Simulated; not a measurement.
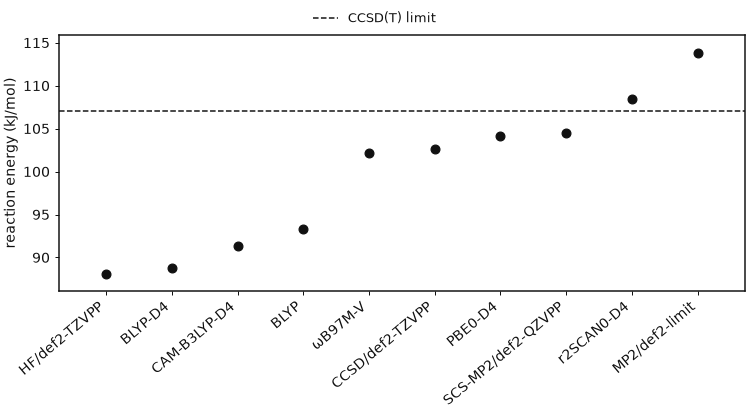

Electronic reaction energy of CH₅AlOSe ([OH][AlH][CH2][SeH]) + SiH₃OF (O[SiH2]F) → CH₅FOSeSi (F[SiH2]OC[SeH]) + AlH₃O ([OH][AlH2]) (SMILES in brackets) at several levels (functionals in def2-TZVPP unless a basis is named), isolated molecules at PBE0-D4 triple-zeta geometries, minima by their frequencies, no zero-point or thermal terms. The line is frozen-core CCSD(T) at the basis limit (MP2 extrapolated from triple and quadruple zeta, plus CCSD(T) less MP2 in a smaller set). No dispersion term is added to BLYP. The distance of CCSD/def2-TZVPP and SCS-MP2/def2-QZVPP to the limit includes basis error.

Which level comes closest to the line (CCSD(T) limit), and which misses most?

Answer. Closest r2SCAN0-D4 (108.4 kJ/mol), against 107.1 kJ/mol; farthest HF/def2-TZVPP (88.1 kJ/mol).

Give the values.

Answer.
```
             level  kJ/mol  less CCSD(T) limit
     HF/def2-TZVPP    88.1               −18.9
           BLYP-D4    88.8               −18.3
      CAM-B3LYP-D4    91.3               −15.8
              BLYP    93.3               −13.8
           ωB97M-V   102.1                −5.0
   CCSD/def2-TZVPP   102.6                −4.5
           PBE0-D4   104.2                −2.9
SCS-MP2/def2-QZVPP   104.4                −2.6
        r2SCAN0-D4   108.4                 1.3
    MP2/def2-limit   113.8                 6.8
     CCSD(T) limit   107.1                 0.0
```

Known limits of this run: no scalar relativity up to krypton; outer-core shells are correlated without core-valence functions, which makes the correlated values less sure; one conformer of each flexible molecule.
